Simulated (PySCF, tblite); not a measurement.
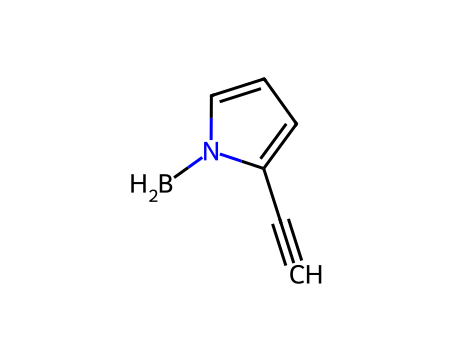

Skeletal drawing of a molecule.

Transcribe the drawing into SMILES.

Bn1cccc1C#C

What is the molecular formula?

C6H6BN.

An optimisation with GFN2-xTB gave a structure of which point group?

Cs.

The parts below concern this one geometry. Atoms keep their numbers from picture to picture. Computed geometry: GFN2-xTB optimisation. A GFN2-xTB frequency run at this geometry shows a minimum.

Shape

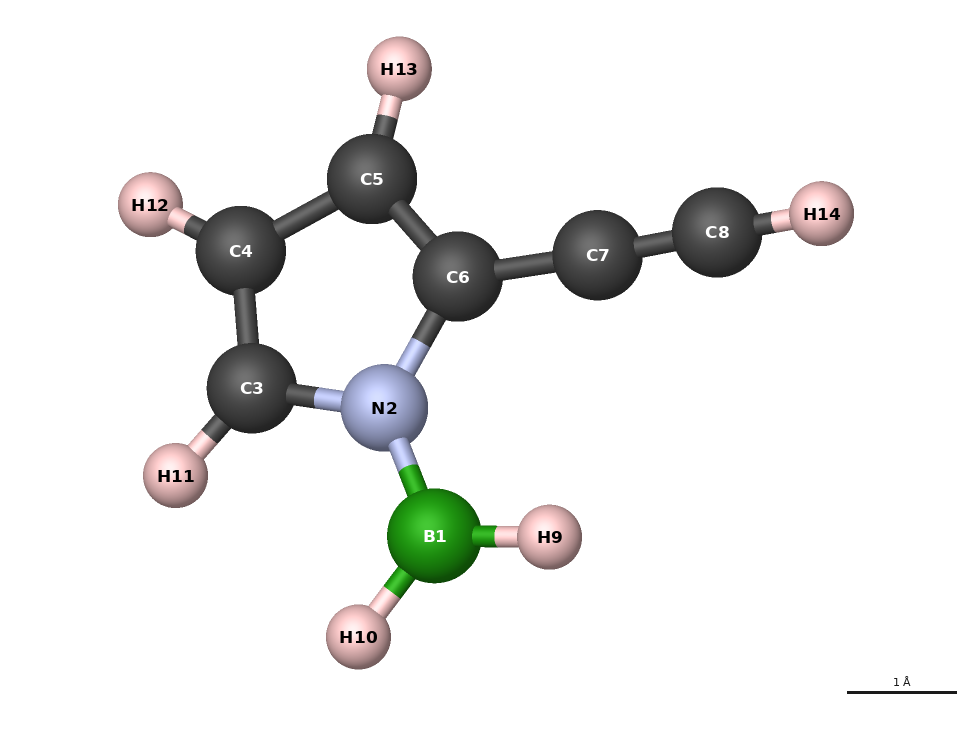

The atoms are numbered. A GFN2-xTB frequency run at this geometry shows a minimum.

Give the bond lengths.

```csv
bond,length (Å),order
B1–N2,1.409,single
B1–H9,1.168,single
B1–H10,1.169,single
N2–C3,1.380,aromatic
N2–C6,1.394,aromatic
C3–C4,1.358,aromatic
C3–H11,1.072,single
C4–C5,1.419,aromatic
C4–H12,1.072,single
C5–C6,1.369,aromatic
C5–H13,1.073,single
C6–C7,1.403,single
C7–C8,1.202,triple
C8–H14,1.049,single
```

Charges

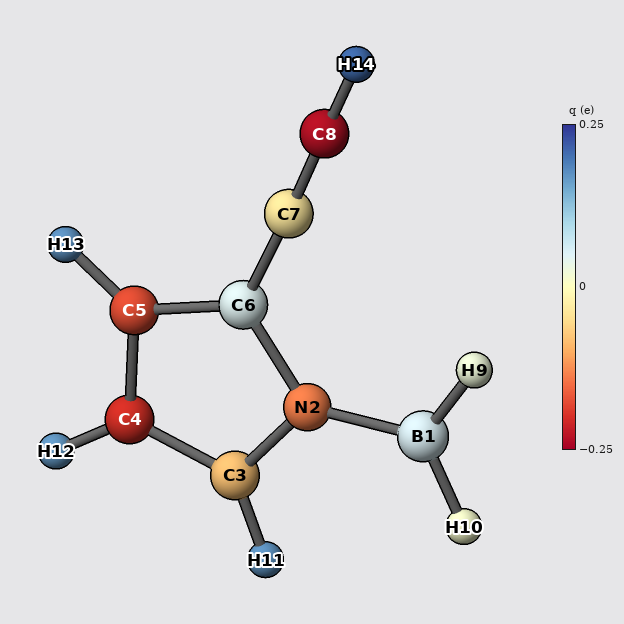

Atoms are coloured by their IAO charges. A GFN2-xTB frequency run at this geometry shows a minimum. Method: PBE0/pcSseg-1, gas phase (PySCF 2.14.0).

List the IAO charges.

| atom | value (e) |
| --- | --- |
| B1 | 0.05 |
| N2 | −0.13 |
| C3 | −0.08 |
| C4 | −0.20 |
| C5 | −0.17 |
| C6 | 0.05 |
| C7 | −0.03 |
| C8 | −0.23 |
| H9 | 0.02 |
| H10 | 0.01 |
| H11 | 0.17 |
| H12 | 0.17 |
| H13 | 0.17 |
| H14 | 0.20 |

Dipole moment

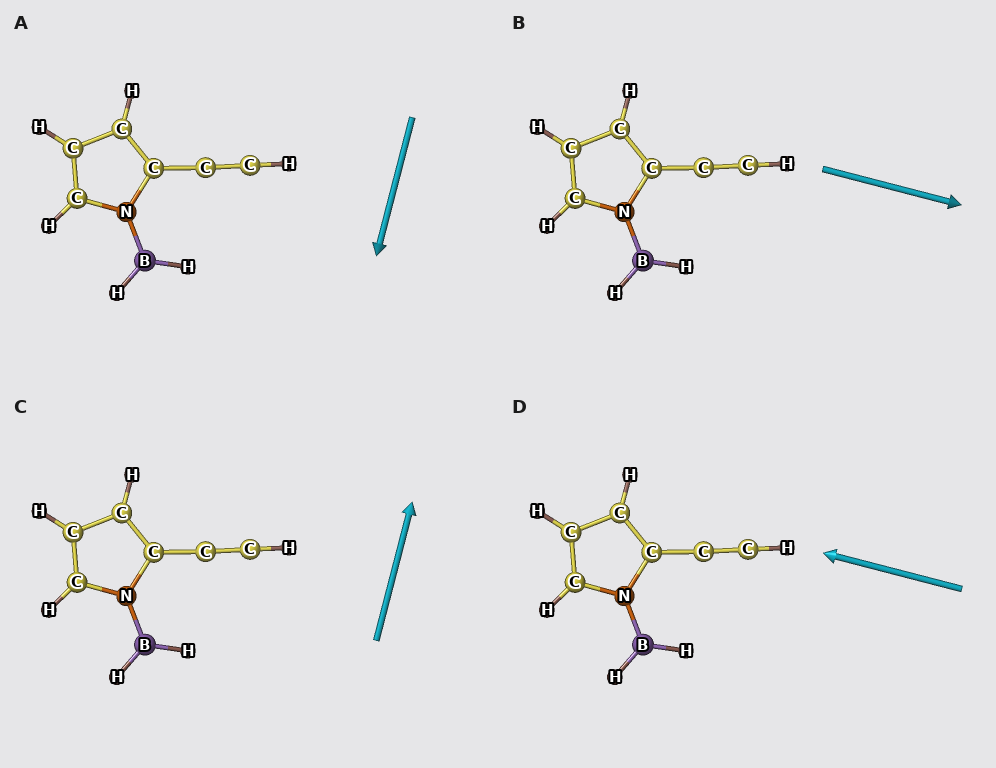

The same molecule four times, each with an arrow. A GFN2-xTB frequency run at this geometry shows a minimum. Properties computed with PBE0/pcSseg-1, gas phase (PySCF 2.14.0).

Which arrow points along the dipole moment, from the negative to the positive end?

D. The dipole moment is 0.74 D.

NMR shielding

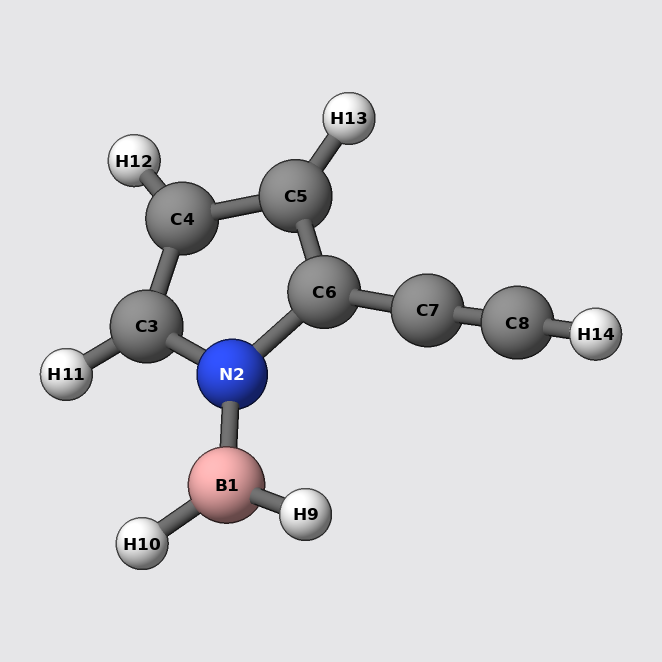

A GFN2-xTB frequency run at this geometry shows a minimum. Method: GIAO PBE0/pcSseg-1 NMR shielding, non-relativistic, gas phase (PySCF 2.14.0). Principal shieldings σ11 ≤ σ22 ≤ σ33, span Ω = σ33 − σ11, skew κ = 3(σiso − σ22)/Ω.

Which C atom has the most anisotropic shielding?

C7, with a span of 288 ppm.

Give the shielding tensors of the C atoms.

```tsv
atom	σ11	σ22	σ33	σiso	Ω	κ
C3	−32.5	60.9	121.8	50.0	154.3	−0.21
C4	−21.4	55.5	159.9	64.6	181.3	0.15
C5	−39.0	48.8	150.3	53.4	189.3	0.07
C6	−16.7	72.3	123.6	59.7	140.3	−0.27
C7	9.5	11.7	297.6	106.2	288.1	0.98
C8	23.7	58.4	202.7	95.0	179.0	0.61
```

Shieldings and span in ppm.

The geometry is semi-empirical. Around B such bond lengths and angles can be off by a tenth of an ångström or more and by several degrees, and values that hang on the shape move with them.

Wall times with 14 atoms in the input: PBE0/pcSseg-1 NMR shielding in PySCF, 26 s, on one thread of Arm Neoverse V2. The hosts were shared, so the times are rough.
